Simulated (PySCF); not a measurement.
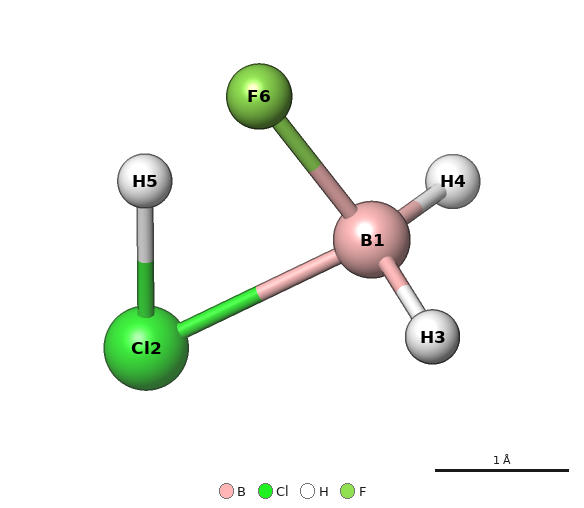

The view is orthographic, and the bar gives the scale. The computed structure is the end point of a PBE0-D4/def2-TZVP saddle-point search.

Reconstruct the coordinates (Å) as seen: x to the right, y up, z towards the viewer, origin at the mean of the atomic positions.

```xyz
6
BClFH3
B    0.53  -0.07   0.00
Cl  -1.17  -0.89  -0.71
H    0.99  -0.80   0.81
H    1.15   0.37  -0.92
H   -1.18   0.37   0.15
F   -0.32   1.01   0.66
```

Time and hardware: a run of the calculation behind this (6 atoms in its input) took 20 s (wall time) on 4 threads of Arm Neoverse V2. The host was shared with other jobs.
